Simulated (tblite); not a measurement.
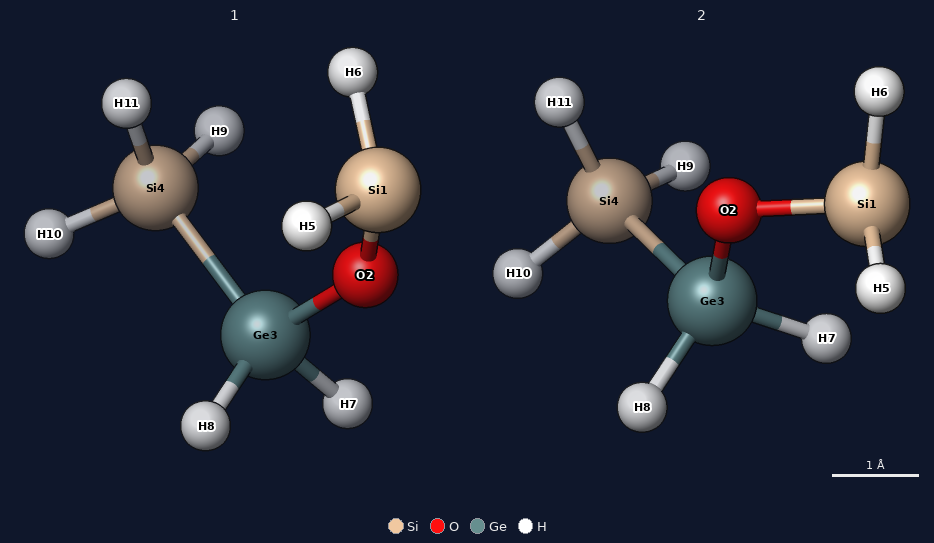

Two geometries of GeSi$_{2}$H$_{7}$O (multiplicity 2), drawn at one scale. One is the start of a relaxation, the other its converged end. The picture is a ball-and-stick view, seen from a free direction.

These are results of tblite 0.8.0, GFN2-xTB geometry optimisation, gas phase, not measurements. 

### Which geometry has the lower energy?

Structure 1 is the relaxed one. The atom that moves furthest after the best rigid fit is O2 (1.53 Å). By element the largest moves are O 1.53 Å, H 1.46 Å, Ge 0.54 Å, Si 0.44 Å. Near-neighbour distances that change, for instance: Si1–O2 1.714 → 1.612 Å, Ge3–Si4 2.321 → 2.344 Å, Si4–H9 1.442 → 1.464 Å, Ge3–H8 1.549 → 1.530 Å. Bond angles that change, for instance: Si1–O2–Ge3 113.3° → 143.7°, O2–Ge3–H7 113.4° → 99.1°, Si4–Ge3–H7 108.2° → 120.3°. Groups turn about Si1–O2 by about 145°, Ge3–Si4 by about 25°. Over 148 geometry steps the energy falls by 0.523 eV. The run took 0.71 s on 1 thread of INTEL(R) XEON(R) PLATINUM 8581C CPU @ 2.30GHz, on a shared host.

Hardware used: one thread of Intel Xeon Platinum 8581C. The machine was shared with other jobs.
